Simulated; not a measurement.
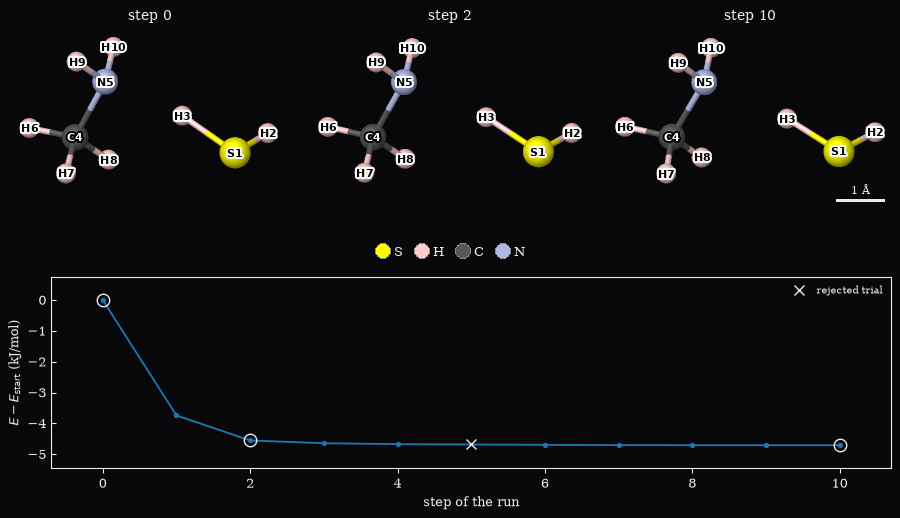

Frames of a relaxation of CH7NS, marked on the history of the run. The picture is a ball-and-stick view, seen at a tilt.

Computed with RKS PBE0-D4/def2-TZVP.

Input
```yaml
crystal:
  periodic: [false, false, false]
  atoms:
    - {symbol: S, position_ang: [0.017786, -0.449589, -2.625776]}
    - {symbol: H, position_ang: [-1.106840, 0.302012, -2.769834]}
    - {symbol: H, position_ang: [0.310604, 0.146019, -1.392458]}
    - {symbol: C, position_ang: [-0.145192, -0.489161, 1.124144]}
    - {symbol: N, position_ang: [0.469950, 0.642692, 0.433001]}
    - {symbol: H, position_ang: [-0.221291, -0.388166, 2.232601]}
    - {symbol: H, position_ang: [0.430085, -1.410746, 0.904253]}
    - {symbol: H, position_ang: [-1.164896, -0.655661, 0.721696]}
    - {symbol: H, position_ang: [1.440407, 0.784954, 0.739388]}
    - {symbol: H, position_ang: [-0.030512, 1.517646, 0.633085]}
basis:
  gaussian: {orbitals: def2-TZVP}
hamiltonian: {xc: pbe0, dispersion: d4}
relax: {f_tol: 0.005, max_steps: 200}
```

Command:
```bash
dft run in.yaml --threads 4 --pin off --events-out ev --progress --plain --max-ram 9574MiB
```

Q: What happens along the run?

A: The energy falls by 4.71 kJ/mol in 9 accepted moves (10 points after the start). Largest force component: 0.6 eV/Å at the start, 0.0024 eV/Å at the end. The line search rejected the trial step at point 5 of the run. The largest move after the best rigid fit is that of H2, 0.21 Å. By element the largest moves are H 0.21 Å, S 0.11 Å, C 0.07 Å, N 0.06 Å. Among the contacts that change: S1–H3 1.401 → 1.366 Å, S1–H2 1.360 → 1.341 Å, C4–H6 1.116 → 1.097 Å, C4–H7 1.108 → 1.092 Å. Cost: 11 s on 4 threads of Intel Xeon Platinum 8488C, on a shared host. From step 0 to 2: H2 moves most (0.10 Å), energy −4.56 kJ/mol. From step 2 to 10: H2 moves most (0.11 Å), energy −0.15 kJ/mol.
